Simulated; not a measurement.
## Phonons of GaAgMo in the AlB2 type

Question: is the lattice of GaAgMo in the AlB2 type stable, and if so, what are its coupling constant and resistivity?

Program: an electronic-structure code. Level of theory: DFT PBE, scalar-relativistic, plane waves, PAW. Results are calculated unless marked as measured.

The structure was built from a prototype and need not be the compound's stable phase.

### 1. The starting structure

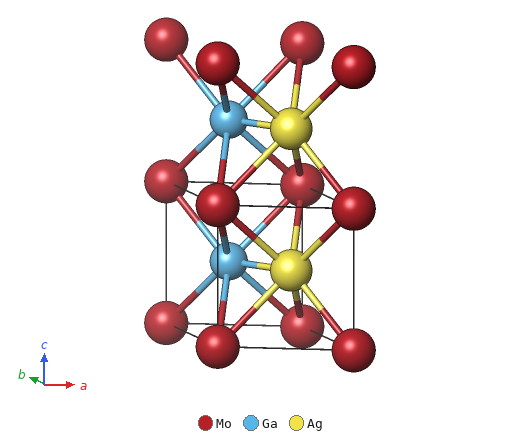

The starting structure, seen slightly off an axis (molybdenum red, gallium blue, silver yellow). 1×1×2 cells are drawn. Some periodic images of atoms are drawn too.

### 2. Rough relaxation

Large forces or a large pressure at the start call for a first relaxation with loose thresholds.

The input, input.yaml:

```yaml
crystal:
  lattice:
    - [3.86086, 0.0, 0.0]
    - [-1.93043, 3.3436, 0.0]
    - [0.0, 0.0, 4.0539]
  atoms:
    - { symbol: Mo, position: [0.0, 0.0, 0.0] }
    - { symbol: Ga, position: [0.33333333, 0.66666667, 0.5] }
    - { symbol: Ag, position: [0.66666667, 0.33333333, 0.5] }
kpoints:
  mp_grid: { grid: [6, 6, 6] }
hamiltonian:
  xc: pbe
scf:
  occupations: { method: gaussian, width: 0.1 }
output:
  forces: true
  stress: true
  eigenvalues: true
relax:
  adjacent_minimum: "off"
  f_tol: 0.05
  max_steps: 80
  cell: { stress_tol: 0.5 }
```

Started as:

```bash
$ dft run input.yaml --threads 4 --pin off --max-ram 10240MiB --backend cpu --events-out ev --progress --plain --runs-dir out
```

Numbers of over 12 decimals in the logs are rounded to 6 here.

Output:

```text
The last accepted step is kept in <dir> (removed where the run ends without a failure and the disk answers)
Engine: dft, aarch64-unknown-linux-gnu
Pseudopotentials: kind: paw
Pseudopotential: Mo, paw, valence charge 14, recommended cutoff 420 eV (normal), Mo.paw
Pseudopotential: Ga, paw, valence charge 13, recommended cutoff 420 eV (normal), Ga.paw
Pseudopotential: Ag, paw, valence charge 19, recommended cutoff 420 eV (normal), Ag.paw
Functional definition: PBE
  parameter kappa = 0.804
  parameter beta = 0.066725
  exchange = pbe_x(kappa = kappa, mu = beta*pi^2/3)
  correlation = pbe_c(beta = beta)
Crystal: 3 atoms, lattice volume = 52.332 Å³
Basis set: ecut = 420 eV, 1033 PW (Γ), exchange–correlation on 54×54×60 points (8 copies of the dense FFT grid, shifted against one another)
Bands: 28, of which v1, the nominal top of the filled ones, is band 23 counted from 1 (22 counted from 0)
Symmetry: 12 space group operations
Space group: P-6m2 (ITA 187), of the structure as read, at distance tolerance 3.7e-5 Å
k-points: 28 of 216 (time reversal used)
Non-local potential: Mo, projectors of the file, l = 0: 3, l = 1: 2, l = 2: 2, l = 3: 1
Non-local potential: Ga, projectors of the file, l = 0: 2, l = 1: 2, l = 2: 3, l = 3: 1
Non-local potential: Ag, projectors of the file, l = 0: 3, l = 1: 2, l = 2: 2, l = 3: 1
PAW form: soft (Blöchl's): semilocal exchange-correlation on the pseudo side does not see the compensation charge
PAW one-centre angular grid: Mo, 590 points (default); XC on 64 Gauss nodes
PAW one-centre angular grid: Ga, 590 points (default); XC on 64 Gauss nodes
PAW one-centre angular grid: Ag, 590 points (default); XC on 64 Gauss nodes
Initial density: superposition of atomic densities (neutral atoms: chi_scale 0, normalization atom), corrected by the library's trained network
Initial wavefunctions: pseudopotential atomic-orbital guess
Functional: x = pbe(κ = 0.804, μ = 0.219515), c = pbe(β = 0.066725)
SCF iter   1: F=—  HF=-16326.391805 eV  |F-HF|=—  |Δ(HF+E_count)|=         —  Δρ=4.47e-3  dr2=5.47e-3  ethr=1.77e-3  ⟨swp⟩=5.5  Hψ=2813  notcnv=0
preconditioner: auto → Kerker (q_TF=auto, 2.670 Å⁻¹)  [metal: Δε(μ)=0.039 eV  Ē_g=10.631 eV  σ=0.100 eV  W_gap=0.22  n_scr=20 (ndim 8)  ℏωp=28.1 eV  f_vac=0.000  D(μ)=2.55/eV (n_scr^D=20)]
SCF iter   2: F=—  HF=-16326.393216 eV  |F-HF|=—  |Δ(HF+E_count)|=   1.41e-3  Δρ=2.24e-3  dr2=1.32e-3  ethr=1.19e-5  ⟨swp⟩=2.0  Hψ=1280  notcnv=0
SCF iter   3: F=—  HF=-16326.393261 eV  |F-HF|=—  |Δ(HF+E_count)|=   4.57e-5  Δρ=5.08e-4  dr2=1.04e-4  ethr=2.86e-6  ⟨swp⟩=2.3  Hψ=1401  notcnv=0
SCF iter   4: F=—  HF=-16326.393265 eV  |F-HF|=—  |Δ(HF+E_count)|=   3.36e-6  Δρ=2.20e-4  dr2=2.44e-5  ethr=2.26e-7  ⟨swp⟩=2.0  Hψ=997  notcnv=0
SCF iter   5: F=—  HF=-16326.393238 eV  |F-HF|=—  |Δ(HF+E_count)|=   2.65e-5  Δρ=8.13e-5  dr2=4.09e-6  ethr=5.31e-8  ⟨swp⟩=2.0  Hψ=1134  notcnv=0
SCF iter   6: F=—  HF=-16326.393237 eV  |F-HF|=—  |Δ(HF+E_count)|=   1.01e-6  Δρ=3.43e-5  dr2=8.51e-7  ethr=8.88e-9  ⟨swp⟩=2.1  Hψ=1150  notcnv=0
SCF iter   7: F=-16326.393237 eV  HF=-16326.393237 eV  |F-HF|=1.60e-8  |Δ(HF+E_count)|=   1.49e-7  Δρ=8.45e-6  dr2=5.19e-8  ethr=2.17e-10  ⟨swp⟩=3.9  Hψ=3235  notcnv=0
SCF 1 converged in 7 iterations: F = -16326.393237 eV  dr2 = 5.19e-8
  greatest PAW one-centre occupation: 1.001 electrons in one spin orbital (limit 2), on the Ag atom at site 2 (counted from 0), in its partial waves of l = 0
relax step   1: F+E_penalty+E_count = -16326.39323700 eV  Δ(F+E_penalty+E_count) = +0.000e0 eV  max|allowed force component| = 1.727e-16 eV/Å  Δτ_max = 0.0000 Å  P = +8.243 GPa  Ω = 52.332 Å³  (7 SCF iters, dr2 threshold 1.00e-7 eV, accepted)
Crystal: 3 atoms, lattice volume = 52.774 Å³
Basis set: ecut = 420 eV, 1057 PW (Γ), exchange–correlation on 54×54×60 points (8 copies of the dense FFT grid, shifted against one another)
Initial density: handed on by an earlier stage of this run
Initial wavefunctions: those handed on with the density
iter 1 solved again at ethr=2.04e-5 eV; its pass at ethr=3.10e-3 eV (dr2=9.38e-3 eV) is discarded
SCF iter   1: F=—  HF=-16327.016452 eV  |F-HF|=—  |Δ(HF+E_count)|=         —  Δρ=4.41e-3  dr2=9.37e-3  ethr=2.04e-5  ⟨swp⟩=2.0  Hψ=5217  notcnv=0
preconditioner: auto → Kerker (q_TF=auto, 2.667 Å⁻¹)  [metal: Δε(μ)=0.061 eV  Ē_g=10.457 eV  σ=0.100 eV  W_gap=0.33  n_scr=20 (ndim 8)  ℏωp=28.0 eV  f_vac=0.000  D(μ)=2.33/eV (n_scr^D=20)]
SCF iter   2: F=—  HF=-16327.015421 eV  |F-HF|=—  |Δ(HF+E_count)|=   1.03e-3  Δρ=2.79e-3  dr2=4.07e-3  ethr=2.04e-5  ⟨swp⟩=1.2  Hψ=854  notcnv=0
SCF iter   3: F=—  HF=-16327.015081 eV  |F-HF|=—  |Δ(HF+E_count)|=   3.40e-4  Δρ=8.97e-4  dr2=4.24e-4  ethr=8.86e-6  ⟨swp⟩=2.0  Hψ=1189  notcnv=0
SCF iter   4: F=—  HF=-16327.014830 eV  |F-HF|=—  |Δ(HF+E_count)|=   2.51e-4  Δρ=3.06e-4  dr2=5.26e-5  ethr=9.22e-7  ⟨swp⟩=2.9  Hψ=1198  notcnv=0
SCF iter   5: F=—  HF=-16327.014825 eV  |F-HF|=—  |Δ(HF+E_count)|=   4.63e-6  Δρ=1.00e-4  dr2=8.50e-6  ethr=1.14e-7  ⟨swp⟩=2.0  Hψ=1206  notcnv=0
SCF iter   6: F=—  HF=-16327.014824 eV  |F-HF|=—  |Δ(HF+E_count)|=   1.83e-6  Δρ=4.22e-5  dr2=1.04e-6  ethr=1.85e-8  ⟨swp⟩=2.0  Hψ=1268  notcnv=0
SCF iter   7: F=-16327.014823 eV  HF=-16327.014823 eV  |F-HF|=7.87e-8  |Δ(HF+E_count)|=   2.19e-7  Δρ=1.34e-5  dr2=1.31e-7  ethr=6.52e-10  ⟨swp⟩=7.0  Hψ=3999  notcnv=0
SCF 2 converged in 7 iterations: F = -16327.014823 eV  dr2 = 1.31e-7
relax step   2: F+E_penalty+E_count = -16327.01482321 eV  Δ(F+E_penalty+E_count) = -6.216e-1 eV  max|allowed force component| = 1.419e-16 eV/Å  Δτ_max = 0.0000 Å  P = +2.329 GPa  Ω = 52.774 Å³  energy of the carried Pulay correction = -2.131e-4 eV  (7 SCF iters, dr2 threshold 3.00e-7 eV, accepted)
Crystal: 3 atoms, lattice volume = 51.849 Å³
Basis set: ecut = 420 eV, 997 PW (Γ), exchange–correlation on 54×54×60 points (8 copies of the dense FFT grid, shifted against one another)
iter 1 solved again at ethr=2.12e-5 eV; its pass at ethr=3.10e-3 eV (dr2=9.75e-3 eV) is discarded
SCF iter   1: F=—  HF=-16327.419499 eV  |F-HF|=—  |Δ(HF+E_count)|=         —  Δρ=4.68e-3  dr2=9.94e-3  ethr=2.12e-5  ⟨swp⟩=2.2  Hψ=5434  notcnv=0
preconditioner: auto → Kerker (q_TF=auto, 2.674 Å⁻¹)  [metal: Δε(μ)=0.027 eV  Ē_g=10.489 eV  σ=0.100 eV  W_gap=0.15  n_scr=20 (ndim 8)  ℏωp=28.2 eV  f_vac=0.000  D(μ)=1.74/eV (n_scr^D=8)]
SCF iter   2: F=—  HF=-16327.417783 eV  |F-HF|=—  |Δ(HF+E_count)|=   1.72e-3  Δρ=2.65e-3  dr2=4.29e-3  ethr=2.12e-5  ⟨swp⟩=1.0  Hψ=784  notcnv=0
SCF iter   3: F=—  HF=-16327.416857 eV  |F-HF|=—  |Δ(HF+E_count)|=   9.26e-4  Δρ=7.35e-4  dr2=2.95e-4  ethr=9.32e-6  ⟨swp⟩=2.2  Hψ=1204  notcnv=0
[...]
relax step   3: F+E_penalty+E_count = -16327.41674443 eV  Δ(F+E_penalty+E_count) = -4.019e-1 eV  max|allowed force component| = 2.467e-16 eV/Å  Δτ_max = 0.0000 Å  P = +1.209 GPa  Ω = 51.849 Å³  energy of the carried Pulay correction = +1.188e-4 eV  (7 SCF iters, dr2 threshold 3.00e-7 eV, accepted)
[... from here on, the SCF cycles and remarks between the steps are left out ...]
relax step   4: F+E_penalty+E_count = -16327.74020110 eV  Δ(F+E_penalty+E_count) = -3.235e-1 eV  max|allowed force component| = 8.635e-17 eV/Å  Δτ_max = 0.0000 Å  P = +0.910 GPa  Ω = 50.807 Å³  energy of the carried Pulay correction = +5.063e-4 eV  (7 SCF iters, dr2 threshold 3.00e-7 eV, accepted)
relax step   5: F+E_penalty+E_count = -16328.01612228 eV  Δ(F+E_penalty+E_count) = -2.759e-1 eV  max|allowed force component| = 2.961e-16 eV/Å  Δτ_max = 0.0000 Å  P = +1.416 GPa  Ω = 49.677 Å³  energy of the carried Pulay correction = +9.390e-4 eV  (7 SCF iters, dr2 threshold 3.00e-7 eV, accepted)
relax step   6: F+E_penalty+E_count = -16328.34566171 eV  Δ(F+E_penalty+E_count) = -3.295e-1 eV  max|allowed force component| = 1.912e-16 eV/Å  Δτ_max = 0.0000 Å  P = +1.571 GPa  Ω = 48.613 Å³  energy of the carried Pulay correction = +1.353e-3 eV  (8 SCF iters, dr2 threshold 3.00e-7 eV, accepted)
relax step   7: F+E_penalty+E_count = -16328.56601614 eV  Δ(F+E_penalty+E_count) = -2.204e-1 eV  max|allowed force component| = 4.934e-17 eV/Å  Δτ_max = 0.0000 Å  P = +3.834 GPa  Ω = 47.287 Å³  energy of the carried Pulay correction = +1.893e-3 eV  (6 SCF iters, dr2 threshold 3.00e-7 eV, accepted)
relax step   8: F+E_penalty+E_count = -16328.59170083 eV  Δ(F+E_penalty+E_count) = -2.568e-2 eV  max|allowed force component| = 1.542e-17 eV/Å  Δτ_max = 0.0000 Å  P = -2.095 GPa  Ω = 48.778 Å³  energy of the carried Pulay correction = +1.229e-3 eV  (6 SCF iters, dr2 threshold 3.00e-7 eV, accepted)
relax step   9: F+E_penalty+E_count = -16328.60155875 eV  Δ(F+E_penalty+E_count) = -9.858e-3 eV  max|allowed force component| = 1.234e-16 eV/Å  Δτ_max = 0.0000 Å  P = +0.015 GPa  Ω = 48.197 Å³  energy of the carried Pulay correction = +1.483e-3 eV  (6 SCF iters, dr2 threshold 3.00e-7 eV, accepted)
relax step  10: F+E_penalty+E_count = -16328.62526140 eV  Δ(F+E_penalty+E_count) = -2.370e-2 eV  max|allowed force component| = 1.234e-16 eV/Å  Δτ_max = 0.0000 Å  P = +0.965 GPa  Ω = 48.197 Å³  stress off target by 1.36e0 GPa  SCF on the basis re-selected at this cell (its energy is not comparable with the rows above)  (6 SCF iters)
relax step  11: F+E_penalty+E_count = -16328.62674939 eV  Δ(F+E_penalty+E_count) = -1.488e-3 eV  max|allowed force component| = 1.727e-16 eV/Å  Δτ_max = 0.0000 Å  P = +0.113 GPa  Ω = 48.464 Å³  energy of the carried Pulay correction = -1.089e-4 eV  (6 SCF iters, dr2 threshold 3.00e-7 eV, accepted)
iter 1 solved again at ethr=1.31e-8 eV; its pass at ethr=3.10e-3 eV (dr2=6.04e-6 eV) is discarded
SCF iter   1: F=—  HF=-16328.626847 eV  |F-HF|=—  |Δ(HF+E_count)|=         —  Δρ=1.47e-5  dr2=2.04e-8  ethr=1.31e-8  ⟨swp⟩=3.3  Hψ=5164  notcnv=0
preconditioner: auto → none  [metal: Δε(μ)=0.012 eV  Ē_g=10.703 eV  σ=0.100 eV  W_gap=0.07  n_scr=8 (ndim 8)  ℏωp=29.2 eV  f_vac=0.000  D(μ)=3.68/eV (n_scr^D=44)]
SCF iter   2: F=—  HF=-16328.626856 eV  |F-HF|=—  |Δ(HF+E_count)|=   8.91e-6  Δρ=7.40e-6  dr2=6.70e-9  ethr=4.44e-11  ⟨swp⟩=2.0  Hψ=1422  notcnv=0
iter 3 did not close the SCF: its close was put off for the readings that it lacked (scf_convergence_deferred on its scf_iter line)
SCF iter   3: F=-16328.626856 eV  HF=-16328.626856 eV  |F-HF|=1.36e-9  |Δ(HF+E_count)|=   4.16e-9  Δρ=1.76e-6  dr2=6.18e-10  ethr=1.46e-11  ⟨swp⟩=2.0  Hψ=1163  notcnv=0
iter 4 did not close the SCF: its close was put off for the readings that it lacked (scf_convergence_deferred on its scf_iter line)
SCF iter   4: F=-16328.626856 eV  HF=-16328.626856 eV  |F-HF|=1.82e-12  |Δ(HF+E_count)|=  2.26e-10  Δρ=4.01e-7  dr2=3.34e-11  ethr=1.34e-12  ⟨swp⟩=2.0  Hψ=1201  notcnv=0
iter 5 did not close the SCF: its close was put off for the readings that it lacked (scf_convergence_deferred on its scf_iter line)
SCF iter   5: F=-16328.626856 eV  HF=-16328.626856 eV  |F-HF|=7.28e-12  |Δ(HF+E_count)|=  7.28e-12  Δρ=1.34e-7  dr2=3.02e-12  ethr=1.00e-12  ⟨swp⟩=1.0  Hψ=784  notcnv=0
iter 6 did not close the SCF: its close was put off for the readings that it lacked (scf_convergence_deferred on its scf_iter line)
SCF iter   6: F=-16328.626856 eV  HF=-16328.626856 eV  |F-HF|=1.82e-12  |Δ(HF+E_count)|=  7.28e-12  Δρ=2.79e-8  dr2=1.37e-13  ethr=1.00e-12  ⟨swp⟩=1.0  Hψ=784  notcnv=0
SCF iter   7: F=-16328.626856 eV  HF=-16328.626856 eV  |F-HF|=0.00e0  |Δ(HF+E_count)|=    0.00e0  Δρ=3.42e-9  dr2=4.29e-15  ethr=1.00e-12  ⟨swp⟩=1.0  Hψ=1680  notcnv=0
SCF 12 converged in 7 iterations: F = -16328.626856 eV  dr2 = 4.29e-15
relax step  12: F+E_penalty+E_count = -16328.62685629 eV  Δ(F+E_penalty+E_count) = -1.069e-4 eV  max|allowed force component| = 1.604e-16 eV/Å  Δτ_max = 0.0000 Å  P = +0.112 GPa  Ω = 48.464 Å³  stress off target by 1.80e-1 GPa  SCF on the basis re-selected at this cell (its energy is not comparable with the rows above)  (7 SCF iters)
basis re-selected at this cell: Δ(F+E_penalty+E_count) = -1.069e-4 eV, ΔP = -0.002 GPa vs the last step (what re-selecting the basis moved, of the pressure what is left beyond the Pulay correction that the steps carried, after the strain that the cell walked since its last selection, with what the two solves' SCF thresholds leave and, on support functions, any second-order correction that the steps lacked; it is no m [...]
SCF converged after 7 iterations
Free energy (F): -16328.626856 eV
Harris-Foulkes:  -16328.626856 eV  (|F-HF|=0.00e0)
Internal energy: -16328.608440 eV  (E = F + TS)
E sigma→0 (E₀):  -16328.617648 eV
Entropy (-TS):   -0.018416 eV (-6.139 meV/atom)
Fermi energy:    16.851118 eV
--- Per-component energies (eV) ---
  E_band       = -306.396539
  E_kinetic    = 1082.501792
  E_local      = -4773.335723  (includes V_loc(G=0)·N_el)
  E_nonlocal   = 645.825956
  E_hartree    = 2111.719615
  E_xc         = -437.625848
  E_vxc        = -522.265795  (∫ρ·V_xc dr)
  E_paw        = -9089.770303  (= ΣΔE_a)
  E_vpaw       = -962.562253  (= ΣTr[D̂ρ^β])
  E_aug_tail   = 0.000258  (compensation charges beyond the density's cutoff)
  E_ewald      = -5867.924187
  E_smearing   = -0.018416  (= −TS)
  E_closure    = -0.000000  (closes the sum)
  Σ components = -16328.626856   (vs F -16328.626856, Δ=0.00e0)
--- Forces (eV/Å), atoms counted from 1 ---
  atom   1  Mo     0.00000000    -0.00000000    -0.00000000
  atom   2  Ga     0.00000000    -0.00000000    -0.00000000
  atom   3  Ag     0.00000000     0.00000000     0.00000000
  max |Σ_I F_I| component: 2.87e-16 eV/Å
--- Stress (GPa, compression-positive) ---
        0.180122       0.000000      -0.000000
        0.000000       0.180122      -0.000000
       -0.000000      -0.000000      -0.025129
  P = ⅓ Tr σ = 0.1117 GPa (1.117 kbar)
--- Band table (eV; the first three rows and the last of 28) ---
  k-point 0: bands = [... 19 lower, 14.3085, 14.3369, 14.3369, 18.4219, 18.4219, 18.5122, 20.7609, 20.7609, ... 1 higher]
  k-point 1: bands = [... 19 lower, 15.0067, 15.0067, 15.1893, 17.2842, 17.2842, 18.8218, 22.0038, 22.0240, ... 1 higher]
  k-point 2: bands = [... 19 lower, 15.9799, 16.0124, 16.0124, 16.3990, 16.3990, 19.7442, 19.8878, 21.5953, ... 1 higher]
  k-point 27: bands = [... 19 lower, 14.5417, 14.7141, 15.8522, 16.7225, 18.2767, 18.8176, 19.0335, 19.0462, ... 1 higher]
--- Relaxed structure (10 steps of the walk, 10 accepted, 2 SCFs on fresh bases) ---
  F+E_penalty+E_count = -16328.62685629 eV   max|allowed force component| = 1.604e-16 eV/Å   (the final SCF, on the basis selected at the relaxed cell)
  cell:  # Å, volume = 48.4641 Å³
    - [4.455049, 0, 0.0]
    - [-2.227524, 3.858185, 0.0]
    - [0.0, 0.0, 2.819581]
  atoms:
    - { symbol: Mo, position: [0, 0, 0.0] }
    - { symbol: Ga, position: [0.333333, 0.666667, 0.5] }
    - { symbol: Ag, position: [0.666667, 0.333333, 0.5] }
```

It took 18 s on 4 threads of Arm Neoverse V1, shared host; peak memory 0.42 GiB.

Relaxation path:

```
step  energy less that of the first step (eV)  largest force component (eV/Å)  pressure (GPa)  volume (Å³)
   1                                   0.0000                          0.0000            8.24        52.33
   2                                  -0.6216                          0.0000            2.33        52.77
   3                                  -1.0235                          0.0000            1.21        51.85
   4                                  -1.3470                          0.0000            0.91        50.81
   5                                  -1.6229                          0.0000            1.42        49.68
   6                                  -1.9524                          0.0000            1.57        48.61
   7                                  -2.1728                          0.0000            3.83        47.29
   8                                  -2.1985                          0.0000           -2.09        48.78
   9                                  -2.2083                          0.0000            0.02        48.20
 10*                                  -2.2320                          0.0000            0.97        48.20
  11                                  -2.2335                          0.0000            0.11        48.46
 12*                                  -2.2336                          0.0000            0.11        48.46
```

Relaxation steps marked * repeat the geometry before them on a plane-wave basis chosen anew for their cell, so energy and pressure can jump there.

Forces are held to the 12 operations that the run works with; a distortion that breaks them can't arise in this run.

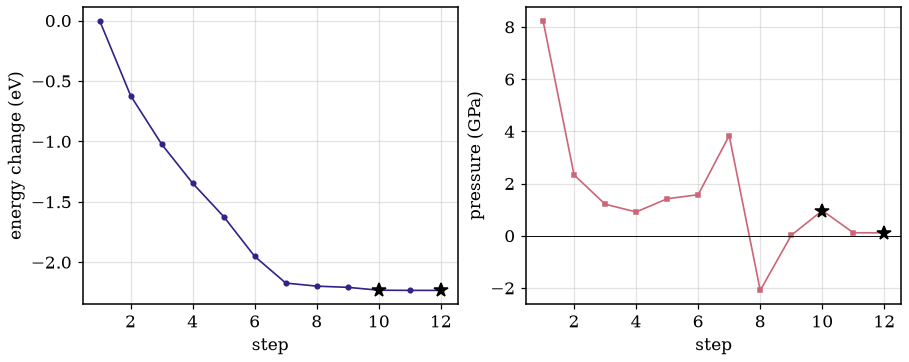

Energy and pressure along the relaxation. Stars mark steps on a basis chosen anew.

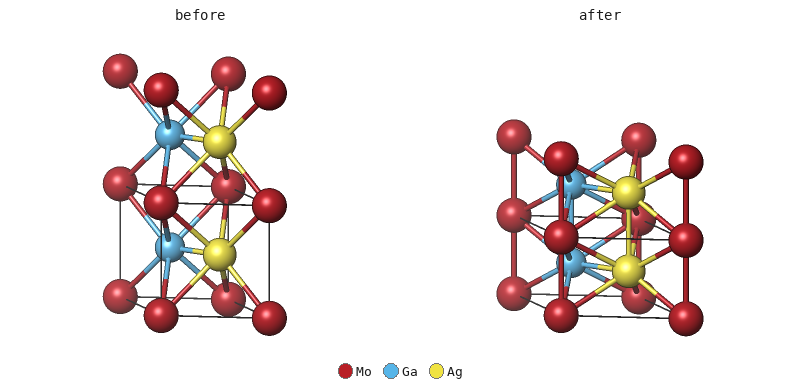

The structure before and after the relaxation, drawn at the same scale.

| cell as run | before | after | change |
| --- | --- | --- | --- |
| a (Å) | 3.861 | 4.455 | +15.4 % |
| b (Å) | 3.861 | 4.455 | +15.4 % |
| c (Å) | 4.054 | 2.820 | -30.4 % |
| volume (Å³/atom) | 17.44 | 16.15 | -7.4 % |

Final coordinates:

```xyz
3
Lattice="4.4550 0.0000 0.0000 -2.2275 3.8582 0.0000 0.0000 0.0000 2.8196" Properties=species:S:1:pos:R:3 pbc="T T T"
Mo    0.0000    0.0000    0.0000
Ga    0.0000    2.5721    1.4098
Ag    2.2275    1.2861    1.4098
```

This step gave:

* pressure: 0.1117 GPa
* volume per atom: 16.15 Å³
* metallic on mesh: yes
* gap on the k-mesh: 0 eV

The largest force is now zero by symmetry and the largest stress component 0.18 GPa.

### 3. Relaxation

Lattice constant and positions set the bands and the force constants, so the cell is relaxed first.

input.yaml, the sections that differ from step 2:

```yaml
crystal:
  lattice:
    - [4.4550485016, 0.0, 0.0]
    - [-2.2275242508, 3.8581851775, 0.0]
    - [0.0, 0.0, 2.8195805736]
  atoms:
    - { symbol: Mo, position: [0.0, 0.0, 0.0] }
    - { symbol: Ga, position: [0.3333333333, 0.6666666667, 0.5] }
    - { symbol: Ag, position: [0.6666666667, 0.3333333333, 0.5] }
kpoints:
  mp_grid: { grid: [9, 9, 10] }
relax:
  adjacent_minimum: "off"
  f_tol: 0.005
  max_steps: 80
  cell: { stress_tol: 0.05 }
# hamiltonian, scf, output: as in step 2
```

Output:

```text
[the first part of the log is left out]
  E_vxc        = -522.260138  (∫ρ·V_xc dr)
  E_paw        = -9089.720641  (= ΣΔE_a)
  E_vpaw       = -962.481312  (= ΣTr[D̂ρ^β])
  E_aug_tail   = 0.000259  (compensation charges beyond the density's cutoff)
  E_ewald      = -5866.606378
  E_smearing   = -0.013853  (= −TS)
  E_closure    = 0.000000  (closes the sum)
  Σ components = -16328.641330   (vs F -16328.641330, Δ=0.00e0)
[...]
--- Stress (GPa, compression-positive) ---
       -0.039704      -0.000000       0.000000
       -0.000000      -0.039704       0.000000
        0.000000       0.000000       0.033998
  P = ⅓ Tr σ = -0.0151 GPa (-0.151 kbar)
--- Band table (eV; the first three rows and the last of 72) ---
[...]
--- Relaxed structure (2 steps of the walk, 2 accepted, 1 SCFs on fresh bases) ---
[...]
cell:  # Å, volume = 48.5014 Å³
    - [4.459453, 0.0, 0.0]
    - [-2.229727, 3.862000, 0.0]
    - [0.0, 0.0, 2.816179]
  atoms:
    - { symbol: Mo, position: [0, 0, 0.0] }
    - { symbol: Ga, position: [0.333333, 0.666667, 0.5] }
    - { symbol: Ag, position: [0.666667, 0.333333, 0.5] }
```

Run time: 8.7 s. Hardware: 4 threads; peak memory 0.47 GiB; 33 s of CPU time.

Step by step:

```csv
step,energy less that of the first step (eV),largest force component (eV/Å),pressure (GPa),volume (Å³)
1,0.0000,0.0000,0.10,48.46
2,-0.0001,0.0000,-0.01,48.50
3,-0.0001,0.0000,-0.02,48.50
```

The log counts 1 steps on a newly chosen plane-wave basis, not all of them marked here; energy and pressure can jump at such steps.

```csv
"conventional cell, symmetrised",before,after,change
a (Å),4.455,4.459,+0.1 %
b (Å),4.455,4.459,+0.1 %
c (Å),2.820,2.816,-0.1 %
volume (Å³/atom),16.15,16.17,+0.1 %
```

Final coordinates:

```xyz
3
Lattice="4.4595 0.0000 0.0000 -2.2297 3.8620 0.0000 0.0000 0.0000 2.8162" Properties=species:S:1:pos:R:3 pbc="T T T"
Mo    0.0000    0.0000    0.0000
Ga    0.0000    2.5747    1.4081
Ag    2.2297    1.2873    1.4081
```

Numbers from this step:

```
pressure        : -0.01514 GPa
volume per atom : 16.17 Å³
```

The largest force is now zero by symmetry and the largest stress component 0.040 GPa.

(Part 1 of 3 ends here.)

[Logs are printed without paths, hosts, clocks, repeated set-up lines and the standing remarks that a program may print on its own settings, such as how far it seeks lower states.]

[Hosts, paths, dates, database ids (printed as entryN), source tags and the programs' standing remarks are cut or masked in the printed files.]
